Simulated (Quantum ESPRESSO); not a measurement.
# Pt (Fm-3m): coupling and resistivity with EPW, part 3 of 5

Wanted: λ, Tc and ρ(T) of Pt (Fm-3m) from Quantum ESPRESSO and EPW.

Quantum ESPRESSO 7.5; DFT PBE, scalar-relativistic, plane waves, PseudoDojo 0.4.1 norm-conserving pseudopotentials.

So far. Step 3 (Ground state): The Fermi level lies at 22.56 eV and the pressure is 0.067 GPa. Step 4 (Phonons on the coarse mesh): The lowest mode off the zone centre lies at 50.9 cm⁻¹ and the highest of all solved modes at 186 cm⁻¹, so the solved wavevectors are stable. The acoustic modes at the centre lie within 3.2 cm⁻¹ of zero before the sum rule is imposed.

**7. Wannier functions and couplings**

Projections Pt s, p, d start 9 Wannier functions; states up to 2.5 eV over the Fermi level are frozen, and the projected functions are kept without the localisation step. Hamiltonian, force constants and couplings go to real space.

epw1.in reads:

```
--
&inputepw
   prefix = 'x'
   outdir = './tmp'
   dvscf_dir = './save'
   elph = .true.
   etf_mem = 1
   nbndsub = 9
   bands_skipped = 'exclude_bands = 1-4'
   use_ws = .true.
   vme = 'wannier'
   asr_typ = 'crystal'
   nk1 = 8
   nk2 = 8
   nk3 = 8
   nq1 = 4
   nq2 = 4
   nq3 = 4
   amass(1) = 195.084
   epwwrite = .true.
   epwread = .false.
   wannierize = .true.
   num_iter = 0
   dis_win_max = 62.56
   dis_froz_max = 25.059
   proj(1) = 'Pt:s;p;d'
   wdata(1) = 'dis_num_iter = 600'
   wdata(2) = 'guiding_centres = .true.'
   wdata(3) = 'num_print_cycles = 50'
   wdata(4) = 'dis_mix_ratio = 0.7'
   band_plot = .true.
   filkf = 'path.dat'
   filqf = 'path.dat'
   fsthick = 100.0
   efermi_read = .true.
   fermi_energy = 22.5591
/
```

Started as:

```console
$ OMP_NUM_THREADS=1 mpirun -n 8 epw.x -nk 8 -in epw1.in > epw1.out
```

Output:

```text
[the first part of the log is left out]
     Number of WS vectors for phonons       93
     Number of WS vectors for electron-phonon       93
     Maximum number of cores for efficient parallelization       93
     Inside velocity step 1
     Velocity matrix elements calculated
     Writing Hamiltonian, Dynamical matrix and EP vertex in Wann rep to file
     ===================================================================
     Memory usage:  VmHWM =       283Mb
                   VmPeak =       752Mb
     ===================================================================
     Using q-mesh file: path.dat
     WARNING: q-point weigths do not add up to 1 [loadqmesh_serial]
     Size of q point mesh for interpolation:         45
     Using k-mesh file: path.dat
     WARNING: k-point weigths do not add up to 1 [loadkmesh_para]
     Size of k point mesh for interpolation:         45
     Fermi energy coarse grid =  22.483118 eV
     ===================================================================
     Fermi energy is read from the input file: Ef =  22.559100 eV
     ===================================================================
     Skipping    4 occupied bands:
     The Fermi level will be determined with  10.00000 electrons
              ibndmin =     1  ebndmin =    12.670 eV
              ibndmax =     9  ebndmax =    50.120 eV
     Number of ep-matrix elements per pool :         1458 ~=   11.39 Kb (@ 8 bytes/ DP)
     We only need to compute       45 q-points
     ===================================================================
     Memory usage:  VmHWM =       283Mb
                   VmPeak =       752Mb
     ===================================================================
```

Elapsed: 8.9 min, on 8 MPI ranks of Arm Neoverse N1, shared host.

This step gave:

| Property | Result |
| --- | --- |
| r.m.s. error of the interpolated bands from 2 eV under to 1 eV over the Fermi level | 5.3 meV |
| largest error in that range | 25.2 meV |
| lowest frequency on the path | 0 cm⁻¹ |

Electronic bands along the path, in eV, zero at the Fermi level; # counts the bands kept:

| point | #2 | #3 | #4 | #5 | #6 | #7 | #8 | #9 |
| --- | --- | --- | --- | --- | --- | --- | --- | --- |
| K | -5.21 | -2.73 | -1.26 | -0.19 | 5.57 | 6.53 | 9.78 | 14.39 |
| Γ | -3.62 | -3.62 | -3.62 | -1.57 | -1.57 | 14.67 | 19.43 | 19.43 |
| L | -3.67 | -3.67 | -0.39 | 0.01 | 0.01 | 5.55 | 14.23 | 18.69 |
| W | -4.34 | -4.34 | -1.91 | 0.44 | 6.85 | 8.08 | 8.08 | 11.72 |
| X | -6.31 | -0.02 | 0.44 | 0.44 | 1.80 | 8.48 | 11.25 | 11.25 |

The same for Wannier interpolation:

| point | #2 | #3 | #4 | #5 | #6 | #7 | #8 | #9 |
| --- | --- | --- | --- | --- | --- | --- | --- | --- |
| K | -5.21 | -2.73 | -1.26 | -0.19 | 5.62 | 6.96 | 11.18 | 14.53 |
| Γ | -3.62 | -3.62 | -3.62 | -1.57 | -1.57 | 26.20 | 26.20 | 26.20 |
| L | -3.67 | -3.67 | -0.39 | 0.01 | 0.01 | 5.59 | 21.02 | 21.02 |
| W | -4.34 | -4.34 | -1.91 | 0.44 | 6.85 | 8.38 | 8.38 | 15.11 |
| X | -6.31 | -0.02 | 0.44 | 0.44 | 1.80 | 8.70 | 11.33 | 11.33 |

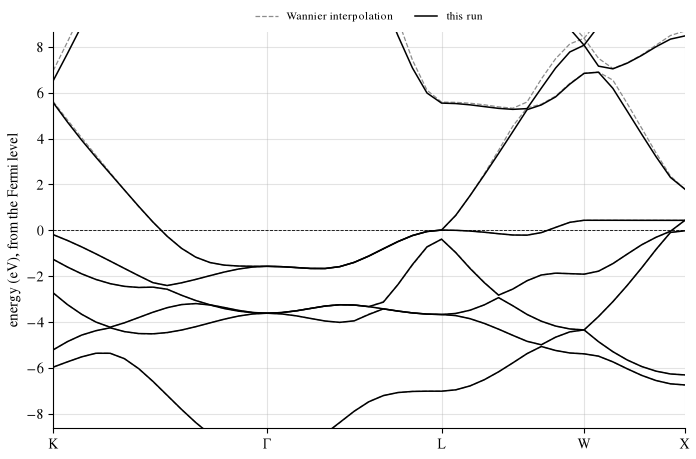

Electronic bands along the path; dashed: Wannier interpolation.

Phonon branches along the path, in cm⁻¹:

| point | branch 1 | branch 2 | branch 3 |
| --- | --- | --- | --- |
| K | 108 | 133 | 158 |
| Γ | 0 | 0 | 0 |
| L | 89 | 89 | 186 |
| W | 98 | 145 | 145 |
| X | 122 | 122 | 180 |

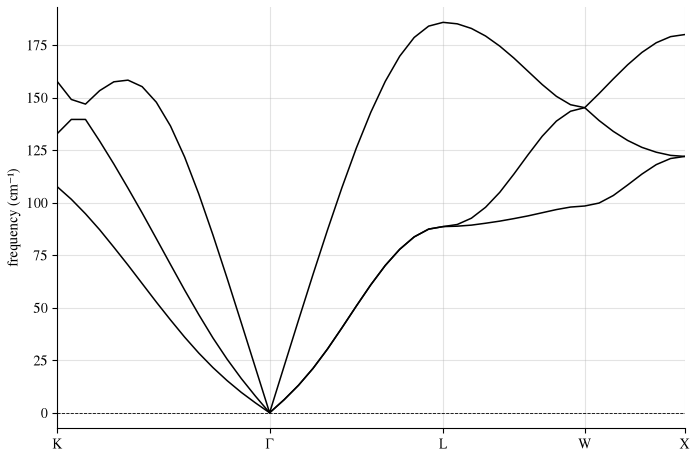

Phonon branches along the path.

Near the Fermi level the interpolated bands miss those of pw.x by 5 meV r.m.s. and 25 meV at most, each level matched to the nearest interpolated one; the r.m.s. value is under the 60 meV set for going on.

**8. Coupling and Tc: fine k 20×20×20, q 10×10×10, width 0.15 eV, window 0.61 eV**

The couplings are interpolated to a fine mesh near the Fermi level; their sum gives α²F and λ, and the linearised gap equation gives Tc.

a2f-1.in reads:

```
--
&inputepw
   prefix = 'x'
   outdir = './tmp'
   dvscf_dir = './save'
   elph = .true.
   etf_mem = 1
   nbndsub = 9
   bands_skipped = 'exclude_bands = 1-4'
   use_ws = .true.
   vme = 'wannier'
   asr_typ = 'crystal'
   nk1 = 8
   nk2 = 8
   nk3 = 8
   nq1 = 4
   nq2 = 4
   nq3 = 4
   amass(1) = 195.084
   epwwrite = .false.
   epwread = .true.
   wannierize = .false.
   nkf1 = 20
   nkf2 = 20
   nkf3 = 20
   nqf1 = 10
   nqf2 = 10
   nqf3 = 10
   mp_mesh_k = .true.
   ephwrite = .true.
   eliashberg = .true.
   liso = .true.
   limag = .true.
   tc_linear = .true.
   tc_linear_solver = 'lapack'
   fsthick = 0.61
   degaussw = 0.15
   degaussq = 0.5
   nqstep = 500
   muc = 0.13
   wscut = 0.3
   nsiter = 500
   nstemp = 7
   temps = 0.5 1.0 2.0 4.0 8.0 16.0 32.0
/
```

Started as:

```console
$ OMP_NUM_THREADS=1 mpirun -n 8 epw.x -nk 8 -in a2f-1.in > a2f-1.out
```

Output:

```text
[the first part of the log is left out]
            Electron smearing (eV) =    0.150000000000000D+00
                 Fermi window (eV) =    0.610000000000000D+00
     Finish writing .ephmat files
     ===================================================================
     Memory usage:  VmHWM =        47Mb
                   VmPeak =       523Mb
     ===================================================================
     Finish writing dos file x.dos
     Finish writing phdos files x.phdos and x.phdos_proj
     ===================================================================
     Solve isotropic Eliashberg equations
     ===================================================================
     Finish reading freq file
                  Fermi level (eV) =     2.2535802378E+01
     DOS(states/spin/eV/Unit Cell) =     9.2896548076E-01
            Electron smearing (eV) =     1.5000000000E-01
                 Fermi window (eV) =     6.1000000000E-01
     Nr irreducible k-points within the Fermi shell =       173 out of       256
           4 bands within the Fermi window
     Finish reading egnv file
     Max nr of q-points =       771
     Finish reading ikmap files
     Start reading .ephmat files
     Finish reading .ephmat files
     a2f file is not found to estimate initial gap: calculating a2f files
     Finish reading a2f file
     Electron-phonon coupling strength =    0.5900646
     Estimated Tc using McMillan expression =   1.5566 K for muc =   0.1300
     Estimated Tc using Allen-Dynes modified McMillan expression =   1.5971 K
     Estimated Tc using SISSO machine learning model =   1.5569 K
     Estimated w_log =   8.8663 meV
     Estimated BCS superconducting gap using McMillan Tc =   0.2361 meV
     WARNING WARNING WARNING
     The code may crash since tempsmax =   32.000 K is larger than McMillan Tc =     1.557 K
     Start: Solving (isotropic) linearized Eliashberg equation with solver = lapack
     For the first Temp.    0.50  K
       Total number of frequency points nsiw(     1) =   1108
       Cutoff frequency wscut =     0.3001
     Superconducting transition temp. Tc is the one which has Max. eigenvalue close to 1
      -----------------------------------------------------------------
             Temp.       Max.         nsiw     wscut    Nr. of iters
             (K)       eigenvalue    (itemp)   (eV)      to Converge
      -----------------------------------------------------------------
             0.50      1.6682912     1108      0.3001        1
             1.00      1.3616032      554      0.3002        1
             2.00      1.0595815      277      0.3005        1
             4.00      0.7651923      139      0.3021        1
             8.00      0.4854940       69      0.3010        1
            16.00      0.2433066       35      0.3075        1
            32.00      0.0808526       17      0.3032        1
      -----------------------------------------------------------------
     Finish: Solving (isotropic) linearized Eliashberg equation
```

Elapsed: 3.5 min, on 8 MPI ranks; 28 min of CPU time.

This step gave:

| Property | Result |
| --- | --- |
| coupling constant λ | 0.5901 |
| log mean phonon energy ħω_log | 8.866 meV |
| density of states at the Fermi level | 0.9290 states/eV a spin and cell |
| Fermi level on the fine mesh | 22.54 eV |

The a2F has structure finer than the step of the table below, so its rows give means over 1 meV, whole bins alone (the curve runs from 0.051 to 25.2 meV). Peaks (meV: height): 7.8: 0.235, 11.2: 0.413, 15.7: 0.189, 20.1: 0.151.

A2F against phonon energy; means over each step:

| phonon energy (meV) | a2F |
| --- | --- |
| 1 | 0.00222 |
| 2 | 0.0243 |
| 3 | 0.0273 |
| 4 | 0.0631 |
| 5 | 0.0926 |
| 6 | 0.0942 |
| 7 | 0.126 |
| 8 | 0.189 |
| 9 | 0.163 |
| 10 | 0.274 |
| 11 | 0.380 |
| 12 | 0.341 |
| 13 | 0.274 |
| 14 | 0.155 |
| 15 | 0.161 |
| 16 | 0.137 |
| 17 | 0.0545 |
| 18 | 0.0481 |
| 19 | 0.0811 |
| 20 | 0.139 |
| 21 | 0.0986 |
| 22 | 0.0394 |
| 23 | 0.00636 |
| 24 | 1.3e-4 |

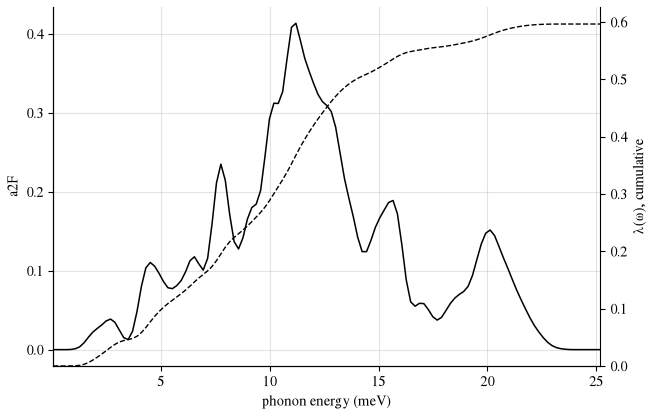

A2F against phonon energy. The dashed line is the running λ.

λ = 0.590 and ħω_log = 8.87 meV. The eigenvalue passes 1 near 2.3 K.

**9. Resistivity: fine k 24×24×24, q 12×12×12, adaptive width, window 0.32 eV**

The Boltzmann equation is solved by iteration on a fine mesh; only states within the window around the Fermi level enter.

bte-1.in reads:

```
--
&inputepw
   prefix = 'x'
   outdir = './tmp'
   dvscf_dir = './save'
   elph = .true.
   etf_mem = 1
   nbndsub = 9
   bands_skipped = 'exclude_bands = 1-4'
   use_ws = .true.
   vme = 'wannier'
   asr_typ = 'crystal'
   nk1 = 8
   nk2 = 8
   nk3 = 8
   nq1 = 4
   nq2 = 4
   nq3 = 4
   amass(1) = 195.084
   epwwrite = .false.
   epwread = .true.
   wannierize = .false.
   nkf1 = 24
   nkf2 = 24
   nkf3 = 24
   nqf1 = 12
   nqf2 = 12
   nqf3 = 12
   mp_mesh_k = .true.
   scattering = .true.
   iterative_bte = .true.
   epmatkqread = .false.
   assume_metal = .true.
   int_mob = .false.
   carrier = .false.
   ngaussw = -99
   mob_maxiter = 200
   broyden_beta = 0.7
   fsthick = 0.32
   degaussw = 0.0
   nstemp = 6
   temps = 150 200 273 300 400 500
   restart = .false.
   selecqread = .false.
/
```

Started as:

```console
$ OMP_NUM_THREADS=1 mpirun -n 8 epw.x -nk 8 -in bte-1.in > bte-1.out
```

Output:

```text
[the first part of the log is left out]
     =============================================================================================
     Start solving iterative Boltzmann Transport Equation
     =============================================================================================
     Iteration number:         1
     =============================================================================================
       Temp     Fermi        DOS        Population SR                 Conductivity
        [K]      [eV]    [states/Ry] [carriers per cell]               [Ohm.cm]^-1
     =============================================================================================
      150.000  22.5268   0.17649E+02  -0.17764E-14    0.304499E+06   -0.388447E-12   -0.298833E-13
                                       0.23329E-13    0.000000E+00    0.304499E+06    0.232340E-11
                                       0.44198E-14   -0.418233E-12    0.751137E-12    0.304499E+06
      200.000  22.5263   0.17767E+02  -0.88818E-15    0.235594E+06   -0.291074E-12    0.263777E-12
                                      -0.36360E-14    0.484966E-12    0.235594E+06   -0.137148E-11
                                      -0.31223E-14    0.360452E-12   -0.195170E-11    0.235594E+06
      273.000  22.5259   0.17740E+02  -0.88818E-15    0.167614E+06    0.947200E-16   -0.115300E-12
                                      -0.68522E-14   -0.969932E-13    0.167614E+06    0.769924E-12
                                       0.21403E-15    0.272757E-12    0.154053E-11    0.167614E+06
      300.000  22.5259   0.17731E+02   0.00000E+00    0.150145E+06   -0.971353E-13    0.324401E-12
                                       0.19984E-14    0.969932E-13    0.150145E+06    0.120336E-11
                                       0.26578E-14    0.275747E-12    0.803986E-12    0.150145E+06
      400.000  22.5263   0.17771E+02   0.44409E-15    0.106268E+06   -0.484966E-13   -0.106457E-13
                                      -0.21962E-14    0.484966E-13    0.106268E+06    0.237200E-12
                                      -0.23354E-14    0.863913E-13   -0.151337E-12    0.106268E+06
      500.000  22.5273   0.17459E+02  -0.22204E-15    0.807556E+05   -0.169655E-12    0.162242E-12
                                      -0.26515E-14   -0.242483E-13    0.807556E+05   -0.269558E-12
                                      -0.32222E-14   -0.104535E-12    0.215169E-12    0.807556E+05
                                                      0.304499E+06    Max error
     [...]
     Iteration number:        24
     =============================================================================================
       Temp     Fermi        DOS        Population SR                 Conductivity
        [K]      [eV]    [states/Ry] [carriers per cell]               [Ohm.cm]^-1
     =============================================================================================
      150.000  22.5268   0.17649E+02   0.00000E+00    0.309004E+06   -0.194271E-12   -0.709062E-12
                                       0.99296E-14    0.000000E+00    0.309004E+06    0.221578E-11
                                      -0.44623E-14    0.163584E-12    0.663521E-12    0.309004E+06
      200.000  22.5263   0.17767E+02   0.88818E-15    0.239112E+06    0.193986E-12   -0.318276E-12
                                       0.10665E-13    0.000000E+00    0.239112E+06   -0.158542E-13
                                      -0.71193E-14    0.263358E-12   -0.396777E-12    0.239112E+06
      273.000  22.5259   0.17740E+02  -0.88818E-15    0.170136E+06    0.142080E-15   -0.212354E-12
                                      -0.58044E-14   -0.969932E-13    0.170136E+06    0.125110E-11
                                      -0.22286E-14    0.175699E-12    0.857692E-12    0.170136E+06
      300.000  22.5259   0.17731E+02   0.00000E+00    0.152393E+06   -0.970406E-13   -0.306107E-12
                                      -0.85001E-15    0.969932E-13    0.152393E+06    0.236452E-12
                                      -0.40037E-14   -0.306268E-12    0.818904E-12    0.152393E+06
      400.000  22.5263   0.17771E+02  -0.44409E-15    0.107850E+06    0.194034E-12   -0.157683E-12
                                      -0.30791E-14   -0.969932E-13    0.107850E+06   -0.587623E-12
                                       0.51030E-14   -0.254634E-12    0.381794E-12    0.107850E+06
      500.000  22.5273   0.17459E+02  -0.22204E-15    0.819474E+05   -0.485677E-13    0.186469E-12
                                       0.14233E-14    0.484966E-13    0.819474E+05   -0.453338E-14
                                      -0.16680E-14    0.894287E-13   -0.244033E-12    0.819474E+05
                                                      0.630855E-06    Max error
```

Elapsed: 4.4 min, on 8 MPI ranks; 35 min of CPU time.

This step gave:

```
iterations           : 24
resistivity at 300 K : 6.562 μΩ cm
```

Resistivity, by row:

| T (K) | rho_xx (μΩ cm) | rho_yy | rho_zz | relaxation-time approximation, mean of the axes (μΩ cm) |
| --- | --- | --- | --- | --- |
| 150 | 3.236 | 3.236 | 3.236 | 3.112 |
| 200 | 4.182 | 4.182 | 4.182 | 4.033 |
| 273 | 5.878 | 5.878 | 5.878 | 5.673 |
| 300 | 6.562 | 6.562 | 6.562 | 6.336 |
| 400 | 9.272 | 9.272 | 9.272 | 8.967 |
| 500 | 12.2 | 12.2 | 12.2 | 11.81 |

ρ(300 K) = 6.56 μΩ cm; the relaxation-time start gave 6.34. One mesh does not show convergence. The largest adaptive width printed is 0.76 eV, against a window of 0.32 eV outside which no state is counted.

(Continued in part 4 of 5.)

[The logs of pw.x and epw.x are selected lines.]

[Logs are printed without paths, hosts, clocks, repeated set-up lines and the standing remarks that a program may print on its own settings, such as how far it seeks lower states.]

[Hosts, paths, dates, database ids (printed as entryN), source tags and the programs' standing remarks are cut or masked in the printed files.]
